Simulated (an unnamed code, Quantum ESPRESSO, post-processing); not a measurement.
# Ballistic transmission: H₂ in line between two Pt chains, part 4 of 4

Wanted: the transmission near the Fermi level and the conductance of this junction: H₂ in line between two Pt chains.

Quantum ESPRESSO 7.5; plane-wave DFT, PBE, GBRV ultrasoft pseudopotentials; cross-check by the unnamed code with PAW datasets.

So far. Step 3 (The open system): The run is unpolarised; a magnetic state was not tried, may lie lower and would change T. Step 3 (The open system): At no point does T exceed the number of channels.

**5. The same in the unnamed code**

As a check, the same structure is run in the unnamed code.

Level of this step: plane-wave DFT, PBE, unnamed-code PAW (unnamed code).

File input.yaml:

```yaml
crystal:
  lattice:
    - [7.5, 0.0, 0.0]
    - [0.0, 7.5, 0.0]
    - [0.0, 0.0, 34.9556]
  atoms:
    - { symbol: Pt, position: [0.5, 0.5, 0.0] }
    - { symbol: Pt, position: [0.5, 0.5, 0.0686585268] }
    - { symbol: Pt, position: [0.5, 0.5, 0.1373170536] }
    - { symbol: Pt, position: [0.5, 0.5, 0.2059755805] }
    - { symbol: Pt, position: [0.5, 0.5, 0.2746341073] }
    - { symbol: Pt, position: [0.5, 0.5, 0.3432926341] }
    - { symbol: Pt, position: [0.5, 0.5, 0.4119511609] }
    - { symbol: H, position: [0.5, 0.5, 0.4535124558] }
    - { symbol: H, position: [0.5, 0.5, 0.4778290174] }
    - { symbol: Pt, position: [0.5, 0.5, 0.5193903123] }
    - { symbol: Pt, position: [0.5, 0.5, 0.5880488391] }
    - { symbol: Pt, position: [0.5, 0.5, 0.6567073659] }
    - { symbol: Pt, position: [0.5, 0.5, 0.7253658927] }
    - { symbol: Pt, position: [0.5, 0.5, 0.7940244195] }
    - { symbol: Pt, position: [0.5, 0.5, 0.8626829464] }
    - { symbol: Pt, position: [0.5, 0.5, 0.9313414732] }
kpoints:
  mp_grid: { grid: [1, 1, 4] }
hamiltonian:
  xc: pbe
scf:
  occupations: { method: fermi_dirac, width: 0.1 }
  convergence: { dr2_threshold: 1.0e-08 }
output:
  transmission:
    leads: [[0, 1]]
    e_range: [-2.0, 2.0]
    de: 0.05
    kmesh: [1, 1]
    reduced_basis: true
  write_potential: true
  write_density: true
  volumetric_format: npy
```

Command:

```console
$ dft run input.yaml --threads 8 --pin off --max-ram 16384MiB --backend cpu --events-out ev --progress --plain --runs-dir out
```

Numbers of over 12 decimals in the logs are rounded to 6 here.

Output:

```text
Engine: dft, aarch64-unknown-linux-gnu
Pseudopotentials: kind: paw
Pseudopotential: Pt, paw, valence charge 18, recommended cutoff 420 eV (normal), Pt.paw
Pseudopotential: H, paw, valence charge 1, recommended cutoff 420 eV (normal), H.paw
Functional definition: PBE
  parameter kappa = 0.804
  parameter beta = 0.066725
  exchange = pbe_x(kappa = kappa, mu = beta*pi^2/3)
  correlation = pbe_c(beta = beta)
Crystal: 16 atoms, lattice volume = 1966.252 Å³
Basis set: ecut = 420 eV, 38469 PW (Γ)
Bands: 153, of which v1, the nominal top of the filled ones, is band 127 counted from 1 (126 counted from 0)
Symmetry: 16 space group operations
Space group: P4/mmm (ITA 123), of the structure as read, at distance tolerance 1.3e-4 Å
k-points: 3 of 4
Non-local potential: Pt, projectors of the file, l = 0: 3, l = 1: 2, l = 2: 2, l = 3: 1
Non-local potential: H, projectors of the file, l = 0: 2, l = 1: 1
PAW form: soft (Blöchl's): semilocal exchange-correlation on the pseudo side does not see the compensation charge
PAW one-centre angular grid: Pt, 590 points (default); XC on 64 Gauss nodes
PAW one-centre angular grid: H, 110 points (default); XC on 64 Gauss nodes
Initial density: superposition of atomic densities (neutral atoms: chi_scale 0, normalization atom), corrected by the library's trained network
Initial wavefunctions: pseudopotential atomic-orbital guess
Functional: x = pbe(κ = 0.804, μ = 0.219515), c = pbe(β = 0.066725)
SCF iter   1: F=—  HF=-175315.252880 eV  |F-HF|=—  |Δ(HF+E_count)|=         —  Δρ=7.47e-3  dr2=7.13e0  ethr=1.77e-3  ⟨swp⟩=7.0  Hψ=1723  notcnv=0  defer=4
preconditioner: auto → LDOS  [metal: Δε(μ)=0.019 eV  Ē_g=4.733 eV  σ=0.100 eV  W_gap=0.05  n_scr=248 (ndim 8)  ℏωp=10.0 eV  f_vac=0.706  D(μ)=25.08/eV (n_scr^D=120)  β→1.0]
SCF iter   2: F=—  HF=-175315.158713 eV  |F-HF|=—  |Δ(HF+E_count)|=   9.42e-2  Δρ=2.56e-3  dr2=2.06e-1  ethr=1.77e-3  ⟨swp⟩=2.0  Hψ=558  notcnv=0  defer=20
SCF iter   3: F=—  HF=-175315.167311 eV  |F-HF|=—  |Δ(HF+E_count)|=   8.60e-3  Δρ=1.08e-3  dr2=6.49e-2  ethr=8.10e-5  ⟨swp⟩=2.0  Hψ=799  notcnv=0  defer=20
SCF iter   4: F=—  HF=-175315.161550 eV  |F-HF|=—  |Δ(HF+E_count)|=   5.76e-3  Δρ=3.08e-4  dr2=4.79e-3  ethr=2.56e-5  ⟨swp⟩=2.0  Hψ=541  notcnv=0  defer=20
SCF iter   5: F=—  HF=-175315.161238 eV  |F-HF|=—  |Δ(HF+E_count)|=   3.12e-4  Δρ=1.03e-4  dr2=6.63e-4  ethr=1.89e-6  ⟨swp⟩=2.7  Hψ=698  notcnv=0  defer=20
SCF iter   6: F=—  HF=-175315.161276 eV  |F-HF|=—  |Δ(HF+E_count)|=   3.83e-5  Δρ=4.81e-5  dr2=1.28e-4  ethr=2.61e-7  ⟨swp⟩=1.0  Hψ=439  notcnv=0  defer=20
SCF iter   7: F=—  HF=-175315.161239 eV  |F-HF|=—  |Δ(HF+E_count)|=   3.73e-5  Δρ=1.66e-5  dr2=1.30e-5  ethr=5.03e-8  ⟨swp⟩=1.3  Hψ=506  notcnv=0  defer=20
SCF iter   8: F=—  HF=-175315.159380 eV  |F-HF|=—  |Δ(HF+E_count)|=   1.86e-3  Δρ=6.13e-6  dr2=1.90e-6  ethr=5.11e-9  ⟨swp⟩=2.0  Hψ=553  notcnv=0  defer=20
SCF iter   9: F=—  HF=-175315.159380 eV  |F-HF|=—  |Δ(HF+E_count)|=   2.19e-7  Δρ=2.59e-6  dr2=2.94e-7  ethr=7.48e-10  ⟨swp⟩=2.0  Hψ=623  notcnv=0  defer=20
SCF iter  10: F=—  HF=-175315.159380 eV  |F-HF|=—  |Δ(HF+E_count)|=   5.31e-8  Δρ=1.22e-6  dr2=7.23e-8  ethr=1.16e-10  ⟨swp⟩=2.3  Hψ=705  notcnv=0  defer=20
SCF iter  11: F=—  HF=-175315.159380 eV  |F-HF|=—  |Δ(HF+E_count)|=   1.44e-8  Δρ=6.49e-7  dr2=1.50e-8  ethr=2.85e-11  ⟨swp⟩=2.0  Hψ=624  notcnv=0  defer=20
SCF iter  12: F=-175315.159380 eV  HF=-175315.159380 eV  |F-HF|=4.66e-10  |Δ(HF+E_count)|=   2.15e-9  Δρ=2.07e-7  dr2=1.79e-9  ethr=3.94e-12  ⟨swp⟩=12.3  Hψ=1154  notcnv=0
SCF 1 converged in 12 iterations: F = -175315.159380 eV  dr2 = 1.79e-9
  greatest PAW one-centre occupation: 1.000 electrons in one spin orbital (limit 2), on the Pt atom at site 11 (counted from 0), in its partial waves of l = 0
transmission: 44 of 264 steps passed
transmission: 88 of 264 steps passed
[...]
transmission: 264 of 264 steps passed
WARN: The output density's exchange-correlation potential varies sharply where the density is thin. Do not read a vacuum level from v_tot or v_xc, or from such a field of the output density. On a cell that repeats whose density bears no net charge and no dipole along the vacuum's axis use v_es (v_loc + v_h of the components); under efield.dipole_correction with no amplitude use v_es + v_field, which holds any externa [...]
SCF converged after 12 iterations
Free energy (F): -175315.159380 eV
Harris-Foulkes:  -175315.159380 eV  (|F-HF|=4.66e-10)
Internal energy: -175314.234923 eV  (E = F + TS)
E sigma→0 (E₀):  -175314.697151 eV
Entropy (-TS):   -0.924457 eV (-57.779 meV/atom)
Fermi energy:    -3.006208 eV
--- Per-component energies (eV) ---
  E_band       = -8073.754415
  E_kinetic    = 8940.394735
  E_local      = -75218.832343  (includes V_loc(G=0)·N_el)
  E_nonlocal   = 2833.243977
  E_hartree    = 31825.559331
  E_xc         = -3640.769085
  E_vxc        = -4201.350228  (∫ρ·V_xc dr)
  E_paw        = -132375.773803  (= ΣΔE_a)
  E_vpaw       = -4078.327092  (= ΣTr[D̂ρ^β])
  E_aug_tail   = 0.000050  (compensation charges beyond the density's cutoff)
  E_ewald      = -7678.057786
  E_smearing   = -0.924457  (= −TS)
  E_closure    = -0.000000  (closes the sum)
  Σ components = -175315.159380   (vs F -175315.159380, Δ=0.00e0)
--- Band table (eV) ---
  k-point 0: bands = [... 123 lower, -3.3756, -3.2325, -3.1650, -3.0664, -2.8847, -2.8847, -2.8560, -2.7465, ... 22 higher]
  k-point 1: bands = [... 123 lower, -3.3380, -3.3270, -3.1155, -3.0357, -2.9299, -2.9299, -2.8497, -2.7500, ... 22 higher]
  k-point 2: bands = [... 123 lower, -3.2869, -3.2869, -3.1417, -2.9773, -2.9773, -2.9014, -2.9005, -2.7379, ... 22 higher]
--- Transmission ---
  basis      : 497 plane waves across, 44 finite elements along
  points     : 1, standing for a mesh of 1 x 1
  energies   : 81 from -2.000000 to 2.000000 eV about the Fermi level, 0.050000 eV apart; the leads are filled to 0.000000 eV, and channels, transmission and decay are at 0.000000 eV
  crystal 0  : Pt1, at the sites [0, 1], period 2.4000 Å, over 33.60 Å; its Hamiltonian steps by up to 6.6 meV
    offset         : up to 0.0000 Å between an atom of the period and one for which it stands
    channels       : 4.000000e0 a spin
    conductance    : none, the energies end too early or step too widely for 300 K: set another output.transmission.e_range or a lower de, or, where they end at an eighth of basis.ecutwfc, a higher one
  junction   : crystal 0 to crystal 0, -0.50 to 32.05 Å
    transmission   : 1.344824e0 a spin
    error estimate : 1.688000e-4 a spin from the reduction of the transverse basis, at the most 2.620545e-4 at 0.250000 eV
    conductance    : none, the energies end too early or step too widely for 300 K: set another output.transmission.e_range or a lower de, or, where they end at an eighth of basis.ecutwfc, a higher one
```

Run time: 36 s. Hardware: 8 threads of Arm Neoverse V2, shared host; peak memory 3.9 GiB.

This step gave:

- free energy: -175315.1594 eV
- energy at zero smearing: -175314.6972 eV
- smearing term TS: 0.9245 eV
- Fermi energy: -3.006 eV
- symmetry operations: 16
- transmission at the Fermi level, one spin: 1.345
- step of the lead's Hamiltonian over a period: 6.6 meV

Per spin. Transmission against energy, zero at the Fermi level:

| energy (eV) | transmission |
| --- | --- |
| -2.000 | 1.07 |
| -1.500 | 1.11 |
| -1.000 | 1.17 |
| -0.500 | 1.26 |
| 0.000 | 1.34 |
| 0.500 | 0.828 |
| 1.000 | 0.868 |
| 1.500 | 0.944 |
| 2.000 | 0.974 |

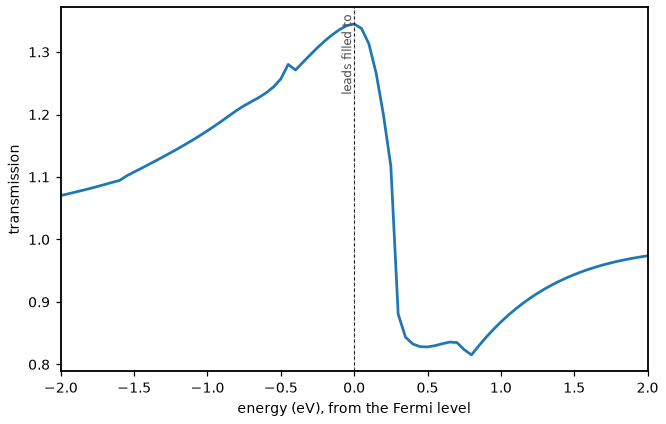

Transmission, plotted against energy.

Per spin. The open channels by energy, zero at the Fermi level:

| energy (eV) | open channels |
| --- | --- |
| -2.0000 | 3 |
| -1.7500 | 3 |
| -1.5000 | 4 |
| -1.2500 | 6 |
| -1.0000 | 6 |
| -0.7500 | 6 |
| -0.5000 | 6 |
| -0.2500 | 4 |
| 0.0000 | 4 |
| 0.2500 | 4 |
| 0.5000 | 3 |
| 0.7500 | 3 |
| 1.0000 | 1 |
| 1.2500 | 1 |
| 1.5000 | 1 |
| 1.7500 | 1 |
| 2.0000 | 1 |

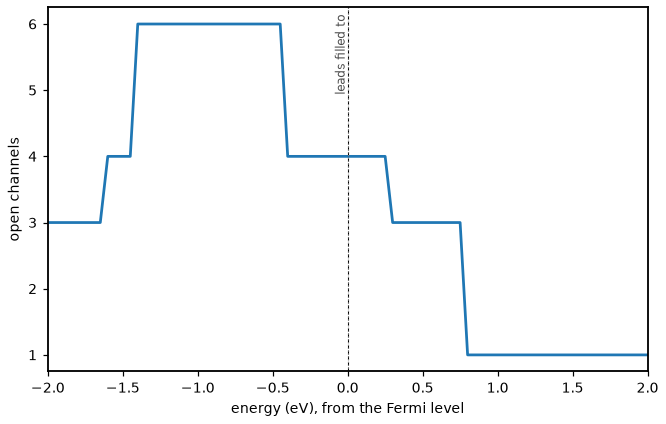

Open channels against energy.

The unnamed code finds T = 1.34 against pwcond's 1.41.

**6. All levels side by side**

All levels:

| step | T at the Fermi level (per spin) | conductance (G0) | r.m.s. T(E) from the first | CPU time of the step (s) | peak memory (GiB) |
| --- | --- | --- | --- | --- | --- |
| unnamed code | 1.345 | - | 0 | 239.2 | 3.86 |
| pwcond | 1.414 | 1.414 | 0.0554 | - | - |
| pwcond, changed setting | 1.416 | 1.416 | 0.0495 | - | - |

Per spin. Table of transmission by energy, zero at the Fermi level:

| energy (eV) | unnamed code | pwcond | pwcond, changed setting |
| --- | --- | --- | --- |
| -2.000 | 1.07 | 1.05 | 1.05 |
| -1.500 | 1.11 | 1.10 | 1.10 |
| -1.000 | 1.17 | 1.16 | 1.16 |
| -0.500 | 1.26 | 1.26 | 1.25 |
| 0.000 | 1.34 | 1.41 | 1.42 |
| 0.500 | 0.828 | 0.716 | 0.724 |
| 1.000 | 0.868 | 0.822 | 0.824 |
| 1.500 | 0.944 | 0.930 | 0.931 |
| 2.000 | 0.974 | 0.968 | 0.969 |

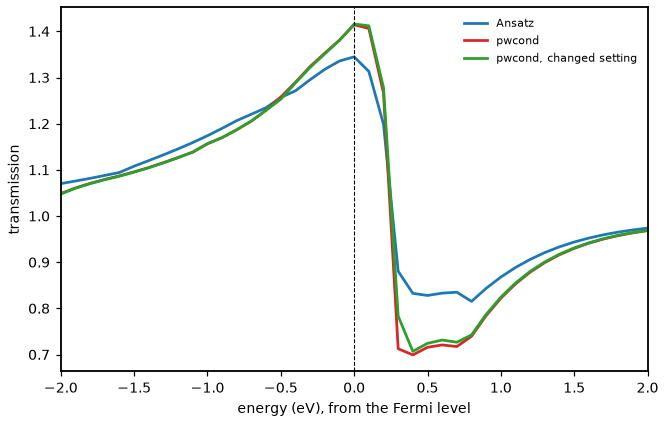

Transmission against energy.

**7. By hand**

G = 1.41 × 77.48 µS = 110 µS a cell, a resistance of 9.13 kΩ.

**8. Results**

| Item | Value |
| --- | --- |
| conductance from T at the Fermi level, a cell (G₀ = 2e²/h) | 1.41 G₀ |
| lead channels per spin | 4.00 |
| the same conductance by the unnamed code | 1.34 G₀ |

In words: The junction conducts 1.41 G₀ a cell at the Fermi level (PBE, GBRV ultrasoft). At the Fermi level the junction passes 35 % of what the leads offer. At the Fermi level pwcond and the unnamed code differ by 5.2 %, a close match. Over -2 to 2 eV, T lies between 0.70 and 1.4 per spin. The geometry is as built, not relaxed, and the leads are short. The chain ran without spin polarisation; chains of d metals can be magnetic. Spin-orbit coupling is left out; depending on the atoms that carry the levels of interest, it can split and shift them by tenths of an eV to an eV or more.

[Logs are printed without paths, hosts, clocks, repeated set-up lines and the standing remarks that a program may print on its own settings, such as how far it seeks lower states.]

[Hosts, paths, dates, database ids (printed as entryN), source tags and the programs' standing remarks are cut or masked in the printed files.]

[Maps of the electrostatic potential energy from the unnamed code leave out the sawtooth potential of an applied field or a dipole correction, so their vacuum need not be flat; planar profiles and work functions include it.]
